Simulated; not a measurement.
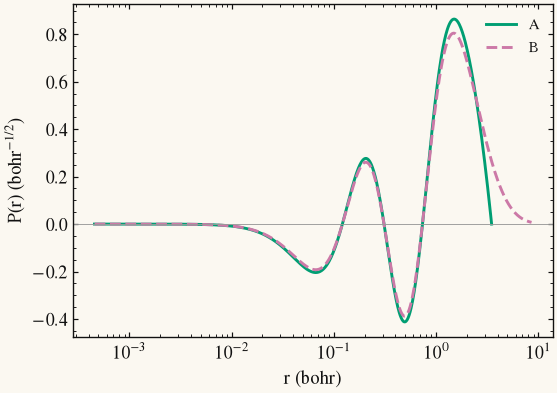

The neutral darmstadtium atom in [Rn] 5f14 6d9 7s1 was computed in two surroundings: the free atom or ion; the hard spherical wall at 3.5 bohr. Method: scalar-relativistic Kohn-Sham, r2SCAN, spin-unpolarised, spherical densities, finite nucleus; computed with the in-house radial solver.

The plot shows P(r) = r R(r) of the 6d orbital in both runs (large components where relativistic).

Question: Assign A and B.

Answer: A is the hard spherical wall at 3.5 bohr (⟨r⟩ = 1.71 bohr, eigenvalue 3.78 eV); B is the free atom or ion (⟨r⟩ = 1.93 bohr, eigenvalue −5.84 eV). The tighter surroundings squeeze the orbital.

Timing: of two timed runs behind this, the shorter took 0.17 s of wall time and the longer 0.19 s, on one thread (processor not recorded).
